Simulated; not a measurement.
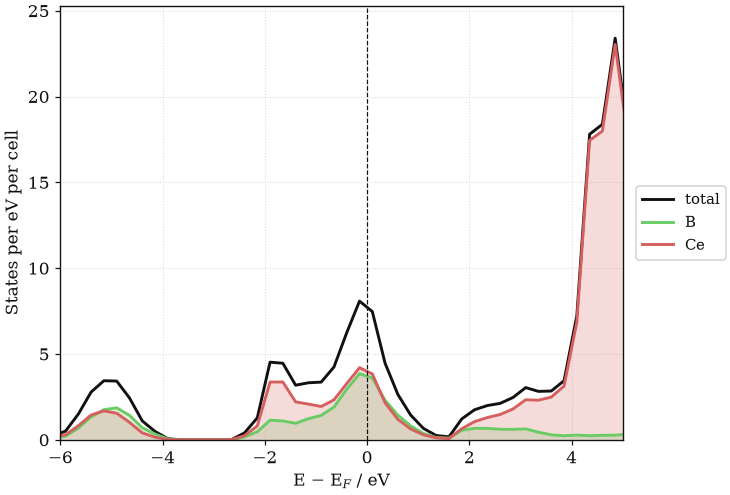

Density of states. Energies are counted from the Fermi level. The partial curves are projected on Löwdin-orthogonalised atomic shells.

System: CeB, space group Fm-3m (No. 225), 4 atoms in the cell, a structure borrowed from another compound.

Space group Fm-3m (No. 225). a = 5.434 Å, b = 5.434 Å, c = 5.434 Å, α = 90.00°, β = 90.00°, γ = 90.00°
| atom | site | symmetry | x | y | z |
| --- | --- | --- | --- | --- | --- |
| B | 4a | m-3m | 0.0000 | 0.0000 | 0.0000 |
| Ce | 4b | m-3m | 0.5000 | 0.0000 | 0.0000 |

DFT with PBE, PAW plane waves, Ueff = 5.76 eV on Ce f, spin-polarised, 4×6×5 k mesh, 420 eV cutoff.

> What is the density of states at the Fermi level?

It is a metal. The density of states at the Fermi level is about 7.8 per eV and cell (mean within 0.25 eV), or 1.9 per atom.

> Which states dominate at the Fermi level?

By projected weight, the states within 0.3 eV of the Fermi level are Ce (50 %) and B (50 %).

This magnetic state lies 4 meV an atom above the lowest one found. The structure was built from a prototype or by substitution, so it need not be a known phase. The cell is at 8 GPa in this functional.

The run behind this (4 atoms in its input) took 2.1 min of wall time on one thread (processor not recorded). The program was a development build.
